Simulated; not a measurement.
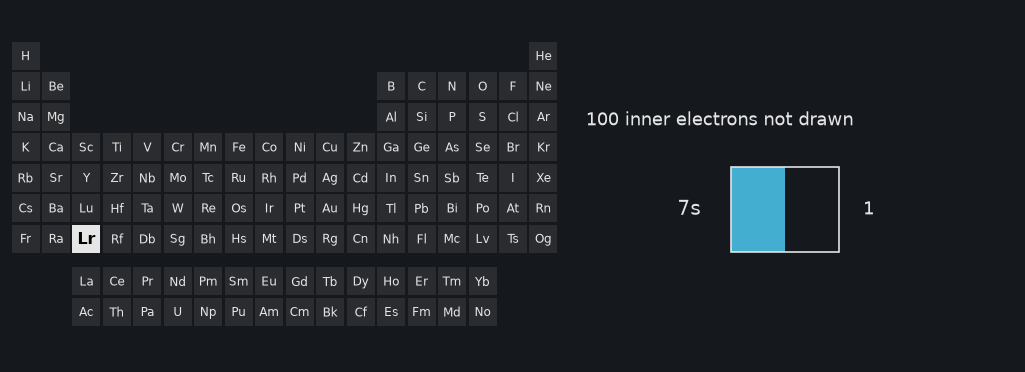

Figure 1. Left, the place of lawrencium in the periodic table; right, the outer shells as the input fills them: a box for each of the 2l + 1 orbitals, shaded by the share of the shell that is filled, with the electron count at the right.

# Atomic calculation for Lr²⁺

System: the lawrencium ion Lr²⁺ in the configuration [Rn] 5f14 7s1.
Method: scalar-relativistic Kohn-Sham, PBE, spin-unpolarised, spherical densities, finite nucleus (the in-house radial solver).

Input:
```
Z 103
configuration [Rn] 5f14 7s1
relativity scalar-relativistic
functional pbe,pbe
spin unpolarised
nucleus finite rms 5.9465 fm
c 137.035999084
response adiabatic LDA kernel
```

Energies in input and log are in hartree, lengths in bohr (the nuclear radius in fm).

The program's output:
```
1s      1   2.0000       -5650.73464792
2s      1   2.0000       -1106.16269501
2p      1   6.0000        -876.34180505
3s      1   2.0000        -289.42345476
3p      1   6.0000        -227.19583649
3d      1  10.0000        -182.42337812
4s      1   2.0000         -78.80924829
4p      1   6.0000         -58.58499525
4d      1  10.0000         -41.51827079
4f      1  14.0000         -24.59663266
5s      1   2.0000         -18.88779750
5p      1   6.0000         -12.34416729
5d      1  10.0000          -6.41618403
5f      1  14.0000          -1.03876384
6s      1   2.0000          -3.20365909
6p      1   6.0000          -1.69787005
7s      1   1.0000          -0.66987923
Etot -37491.29408497652
Ekin 46603.559691251416
Encl -97169.88281065671
Eh 13656.607628288402
Exc -581.5785938596318
err 1.6387160667822432e-08
it 15
```

Orbitals:

```tsv
orbital	occupation	energy (eV)	⟨r⟩ (bohr)	outer maximum (bohr)
1s	2	−153764.3	0.01143	0.00649
2s	2	−30100.2	0.04790	0.0402
2p	6	−23846.5	0.04633	0.0357
3s	2	−7875.6	0.1241	0.115
3p	6	−6182.3	0.1312	0.121
3d	10	−4964.0	0.1201	0.0992
4s	2	−2144.5	0.2658	0.254
4p	6	−1594.2	0.2917	0.278
4d	10	−1129.8	0.3012	0.280
4f	14	−669.308	0.2897	0.238
5s	2	−513.963	0.5354	0.514
5p	6	−335.902	0.6104	0.579
5d	10	−174.593	0.7020	0.643
6s	2	−87.176	1.172	1.07
6p	6	−46.201	1.494	1.31
5f	14	−28.266	0.9858	0.762
7s	1	−18.228	2.992	2.67
```

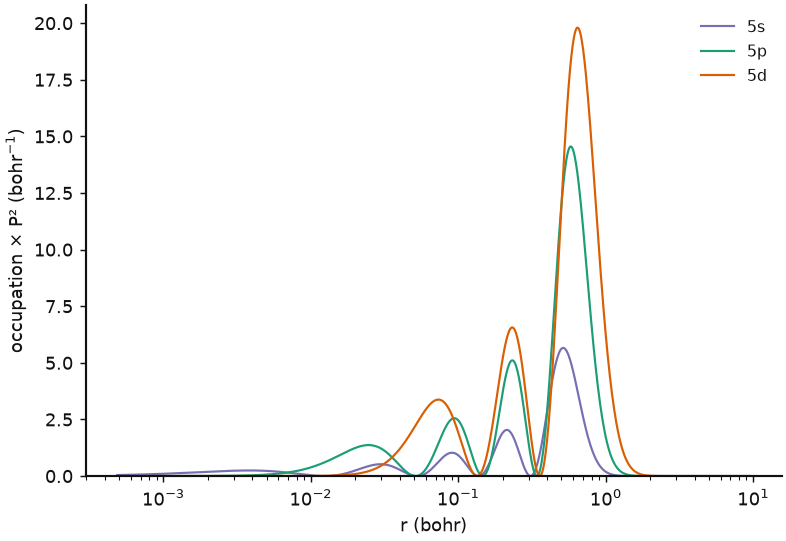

Figure 2. The radial probability densities P² of 5s, 5p and 5d, each times its occupation. 5s: outer maximum at 0.514 bohr, ⟨r⟩ = 0.535 bohr, 4 nodes, eigenvalue −514.0 eV; 5p: outer maximum at 0.579 bohr, ⟨r⟩ = 0.610 bohr, 3 nodes, eigenvalue −335.9 eV; 5d: outer maximum at 0.643 bohr, ⟨r⟩ = 0.702 bohr, 2 nodes, eigenvalue −174.6 eV.

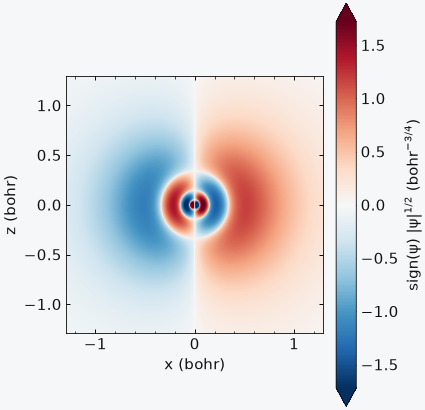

Figure 3. The 5p(x) orbital. In the xz plane through the nucleus, the colour gives the signed square root of ψ. The radial function comes from the spherical calculation and is multiplied by a real spherical harmonic; the overall sign is chosen so that the largest lobe of P(r) is positive; at the scalar-relativistic level it is the large component. It has the nodal plane yz and 3 radial nodes, at r = 0.0512, 0.146 and 0.341 bohr. The outermost maximum of P² lies at 0.579 bohr, ⟨r⟩ = 0.610 bohr, 90 % of the charge lies within 0.866 bohr, and the eigenvalue is −335.9 eV, with 6 electrons in the shell.

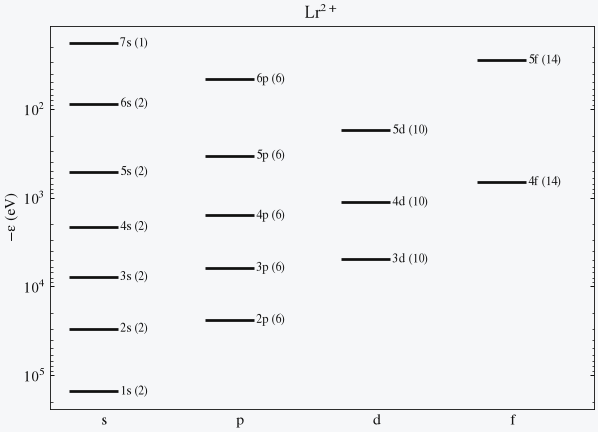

Figure 4. All occupied levels, on a logarithmic scale of binding energy, are drawn by angular momentum (occupations in brackets). The highest occupied level is 7s at −18.2 eV. The highest 5 occupied levels, from the top down, are 7s (−18.2 eV), 5f (−28.3 eV), 6p (−46.2 eV), 6s (−87.2 eV), 5d (−174.6 eV).

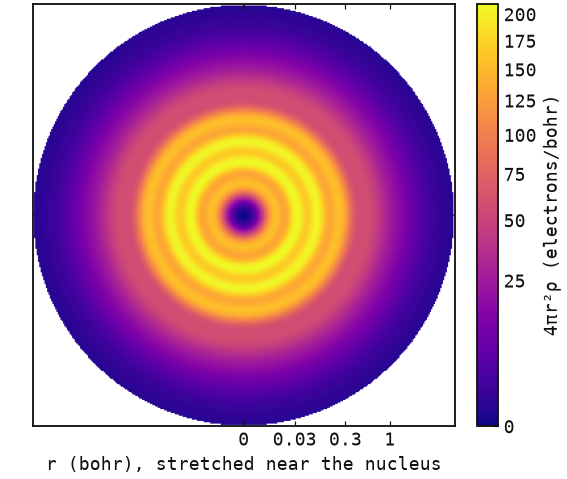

Figure 5. The radial density 4πr²ρ as a disc about the nucleus, with the radius drawn as r to the power 0.3. There are 5 maxima, at r = 0.00665, 0.0357, 0.102, 0.243 and 0.559 bohr, parted by minima at 0.0143, 0.0629, 0.177 and 0.488 bohr, inside which lie 1.8, 10.6, 30.4 and 63.3 electrons. The outermost maximum rises little above the minimum before it. The configuration has 7 principal shells, so not every shell has a maximum of its own.

Results in brief:

| quantity | value |
| --- | --- |
| outcome | converged |
| total energy | −37491.2941 hartree |
| kinetic energy | 46603.5597 hartree |
| electron–nucleus energy | −97169.8828 hartree |
| Hartree energy | 13656.6076 hartree |
| exchange–correlation energy | −581.578594 hartree |
| radius at density 0.001 e/bohr³ | 4.02 bohr |
| SCF iterations | 15 |
| hardware | 1 CPU thread, shared host |
| wall time | 1.1 s |
